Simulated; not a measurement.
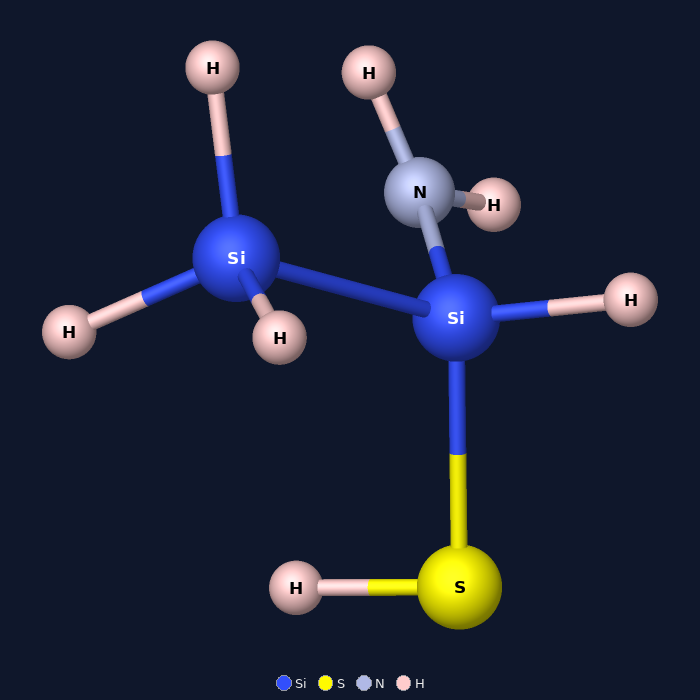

Sticks follow a distance rule. Harmonic vibrations computed with RKS PBE0-D4/def2-TZVP at a stationary point of the same level.

Q: Minimum or transition state?

A: A minimum: no imaginary frequency, and the lowest mode lies at 96 cm⁻¹.

Q: How many vibrational modes are there, and where do they lie?

A: 27 modes: 96, 104, 147, 176, 234, 286, 352, 402, 497, 502, 522, 670, 754, 837, 839, 882, 902, 935, 939, 1573, 2175, 2201, 2217, 2231, 2706, 3599, 3699 cm⁻¹.

Cost: the PBE0-D4/def2-TZVP vibrational analysis behind this (11 atoms in its input) took 99 s of wall time on 4 threads (processor not recorded). The program was a development build.
